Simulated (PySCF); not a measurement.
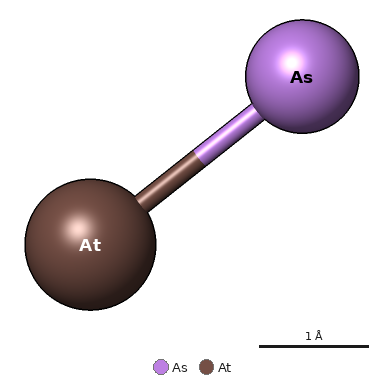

A diatomic species, drawn at its BP86/def2-SVP (UKS) bond length. State: charge +1, doublet. Singly occupied orbitals: π↑. Program: PySCF 2.14.0; As def2-SVP, At def2-SVP with ECP60; scalar-relativistic core potentials.

Give the equilibrium distance, the harmonic wavenumber and the dissociation energy to ground-configuration atoms with BP86/def2-SVP (UKS); CAM-B3LYP/def2-SVP (UKS); HF/def2-SVP (ROHF); MP2/def2-SVP (ROHF); PBE/def2-SVP (UKS); PBE0/def2-SVP (UKS); SCS-MP2/def2-SVP (ROHF); r2SCAN/def2-SVP (UKS); revPBE/def2-SVP (UKS).

The species is AsAt⁺.

| level | r_e (Å) | ω_e (cm⁻¹) | D_e (eV) |
| --- | --- | --- | --- |
| BP86/def2-SVP (UKS) | 2.508 | 263 | 4.19 |
| CAM-B3LYP/def2-SVP (UKS) | 2.468 | 285 | 3.53 |
| HF/def2-SVP (ROHF) | 2.479 | 282 | 1.10 |
| MP2/def2-SVP (ROHF) | 2.476 | 295 | 2.77 |
| PBE/def2-SVP (UKS) | 2.503 | 265 | 4.13 |
| PBE0/def2-SVP (UKS) | 2.474 | 278 | 3.62 |
| SCS-MP2/def2-SVP (ROHF) | 2.483 | 290 | 2.69 |
| r2SCAN/def2-SVP (UKS) | 2.485 | 271 | 3.64 |
| revPBE/def2-SVP (UKS) | 2.512 | 261 | 3.84 |
